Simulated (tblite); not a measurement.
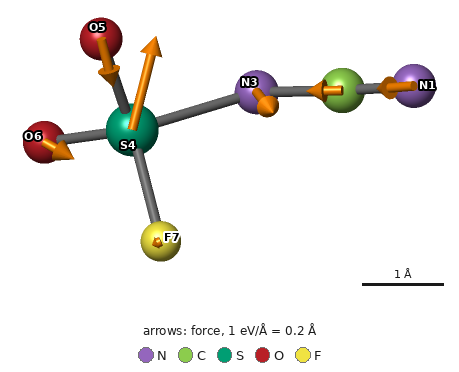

Starting geometry of CN$_{2}$SO$_{2}$F (charge −1) with the computed forces as orange arrows. A ball-and-stick model, seen from a free direction.

These are results of tblite 0.8.0, GFN2-xTB geometry optimisation, gas phase, not measurements. 

> What follows when this structure is relaxed?

It isn't relaxed: the largest force vector, on the S atom, is 6.04 eV/Å. The final displacements follow the starting forces only in part (cosine between the two patterns 0.53). The largest move after the best rigid fit is that of an N atom, 0.29 Å. By element the largest moves are N 0.29 Å, F 0.28 Å, O 0.24 Å, S 0.14 Å, C 0.12 Å. Near-neighbour distances that change, for instance: N–S 1.741 → 1.558 Å, C–N 1.404 → 1.285 Å, O–S 1.523 → 1.434 Å, O–S 1.472 → 1.432 Å. Bond angles that change, for instance: O–S–F 114.7° → 102.3°, N–S–O 105.1° → 117.4°, O–S–O 107.7° → 117.5°. Among other motions, groups turn about N–S by about 25°. Over 39 geometry steps the energy falls by 143.9 kJ/mol.

The GFN2-xTB geometry optimisation behind this (7 atoms in its input) took 0.17 s of wall time on one thread of Arm Neoverse V1, with a peak memory of 0.18 GiB. The host was shared with other jobs, which can slow a run.
